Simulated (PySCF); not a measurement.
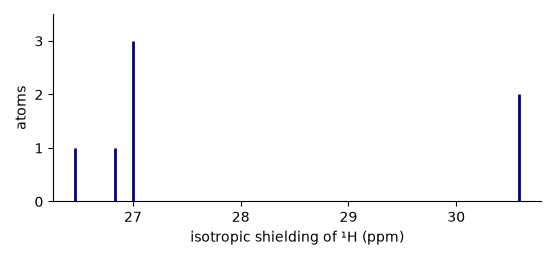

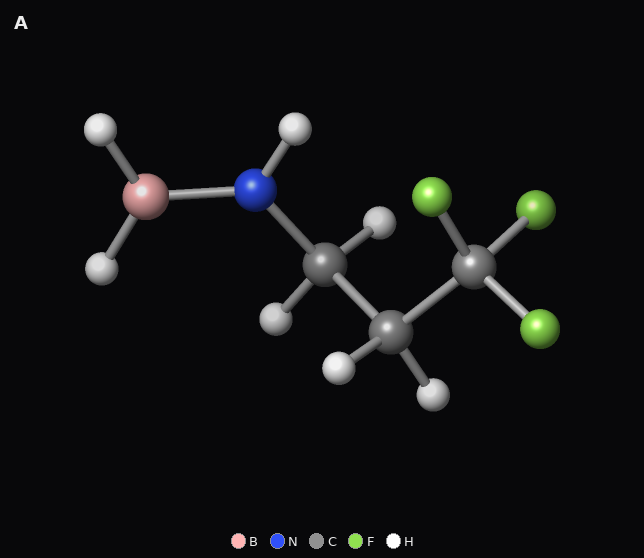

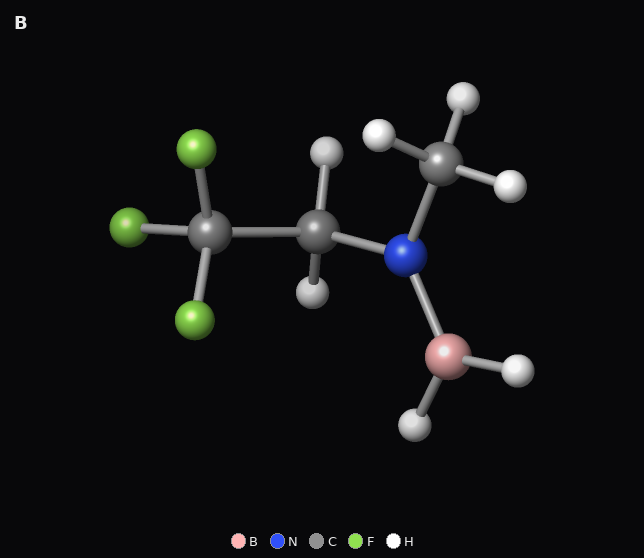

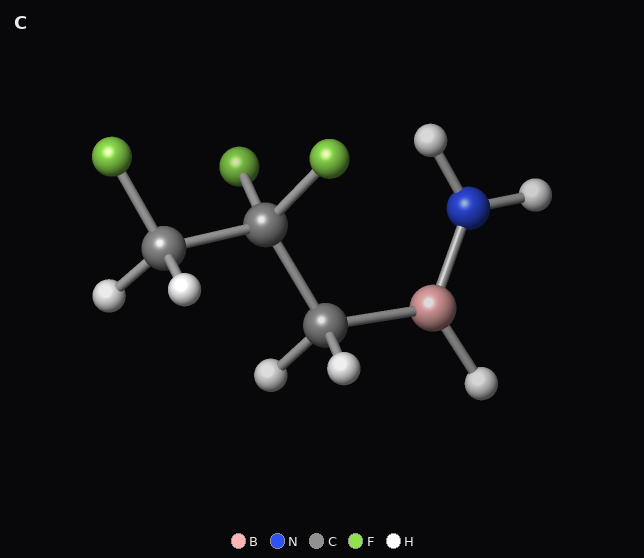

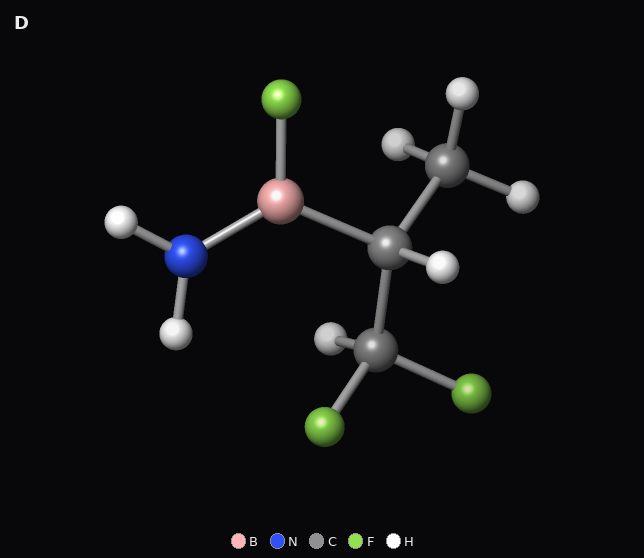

The sticks are computed shieldings of one of the molecules, for one fixed geometry (GFN2-xTB) with near-equal lines merged to their mean. Low shielding means a high chemical shift. Method: GIAO PBE0/pcSseg-1 NMR shielding, non-relativistic, gas phase (PySCF 2.14.0).

Match the spectrum to a structure.

Answer. C, `NBCC(F)(F)CF`. Its 7 H atoms give lines at 26.47, 26.84, 27.00 (3 atoms), 30.58 (2 atoms) ppm.

The geometry is semi-empirical. Around B such bond lengths and angles can be off by a tenth of an ångström or more and by several degrees, and values that hang on the shape move with them.

Cost: 4 timed runs behind this (PBE0/pcSseg-1 NMR shielding; inputs of 15 atoms) needed 14 to 15 s of wall time each, on one thread of AMD EPYC 9R45. The hosts were shared with other jobs, which can slow a run.
